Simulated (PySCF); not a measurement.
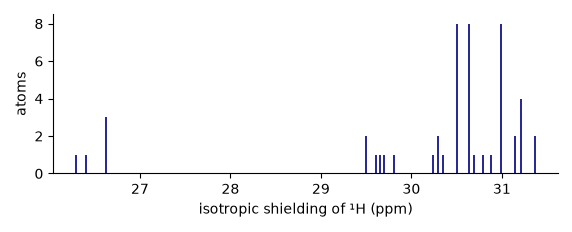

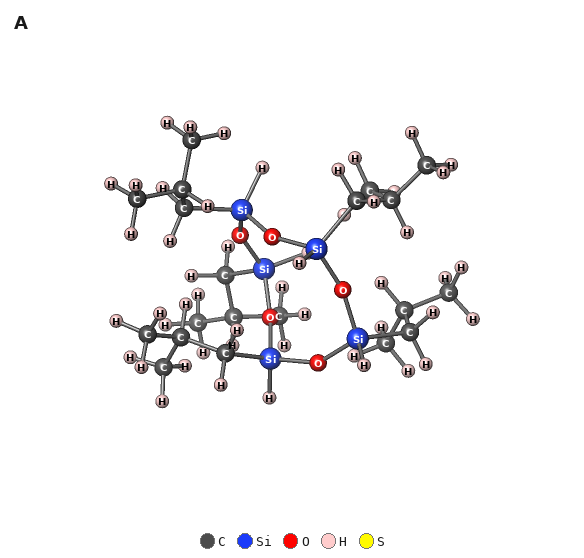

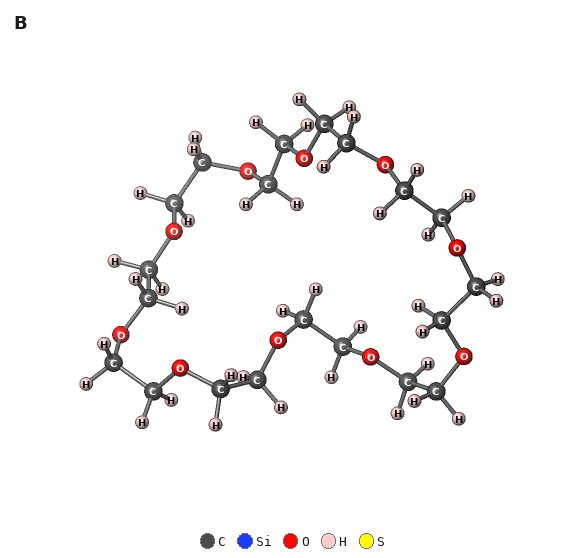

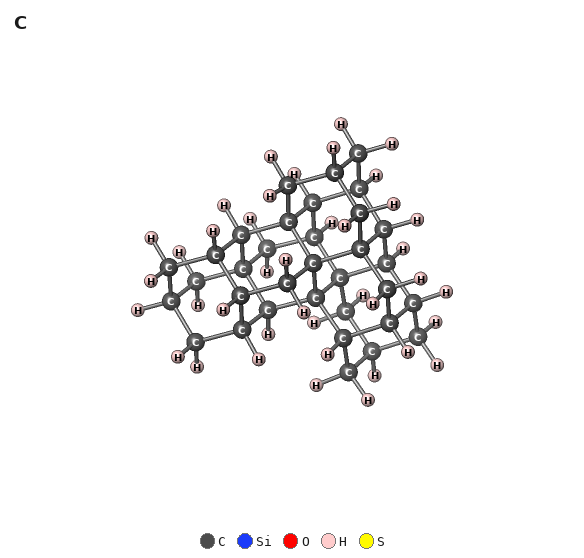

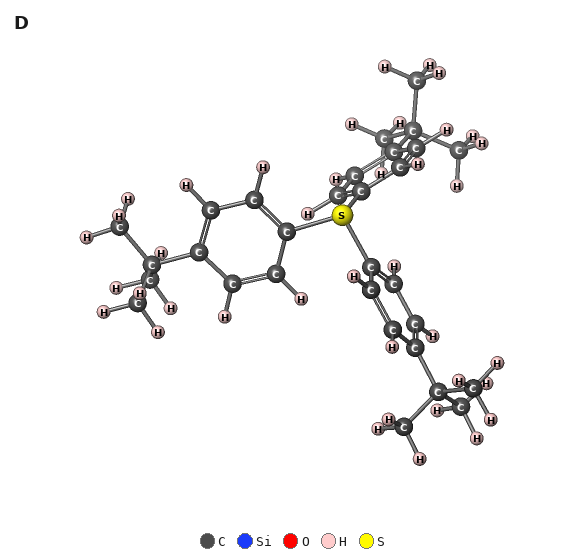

The sticks are computed shieldings of one of the molecules, for one fixed geometry (GFN2-xTB) with near-equal lines merged to their mean. Low shielding means a high chemical shift. Method: GIAO KT3/pcSseg-1 NMR shielding, non-relativistic, gas phase (PySCF 2.14.0).

Which molecule gives this pattern?

Answer. A, `CC(C)C[Si@H]1O[Si@H](CC(C)C)O[Si@H](CC(C)C)O[Si@@H](CC(C)C)O[Si@@H](CC(C)C)O1`. Its 50 H atoms give lines at 26.29, 26.40, 26.62 (3 atoms), 29.49 (2 atoms), 29.61, 29.65, 29.70, 29.81, 30.24, 30.29 (2 atoms), 30.35, 30.51 (8 atoms), 30.64 (8 atoms), 30.70, 30.79, 30.87, 31.00 (8 atoms), 31.14 (2 atoms), 31.22 (4 atoms), 31.37 (2 atoms) ppm.

The geometry is semi-empirical. Around Si such bond lengths and angles can be off by a tenth of an ångström or more and by several degrees, and values that hang on the shape move with them.

Run times: 4 timed runs behind this (KT3/pcSseg-1 NMR shielding; inputs of 70 to 80 atoms) took 42 s to 3.9 min of wall time each, on 2 threads of various Arm Neoverse and Intel Xeon processors. The hosts were shared with other jobs, which can slow a run.
